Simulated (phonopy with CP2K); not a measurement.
# Vibrational modes of SnO₂

A single layer of SnO₂ with a hexagonal cell, 2.0 Å from its lowest to its highest nuclei, a = 3.168 Å in the plane. The arrows show how the atoms move in one of the vibrations at the zone centre; half a period later all arrows turn round. Modes computed with LDA in CP2K and phonopy from the forces in 1 × 1 × 1 supercells with displaced atoms (9 × 9 × 1 k-points for the unit cell).

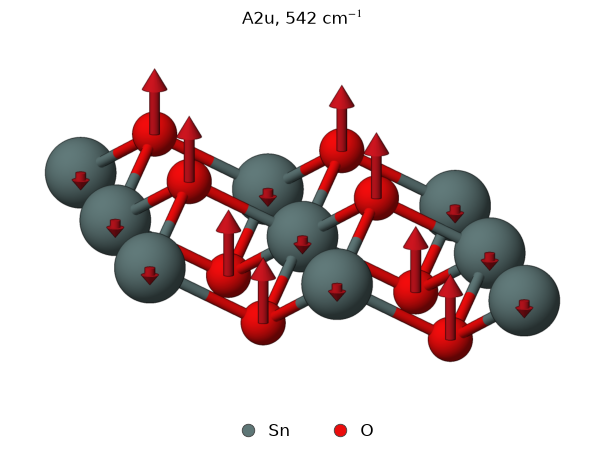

The A2u mode at 542 cm⁻¹: O has 79 % of the kinetic energy.

Cost of the run (CP2K, forces on displaced supercells, LDA, SnO2, 3 atoms, k-mesh 9×9×1, basis DZVP-MOLOPT-SR-GTH, supercell 1×1×1): 85 s of wall time on 2 threads of Arm Neoverse V1, shared host.
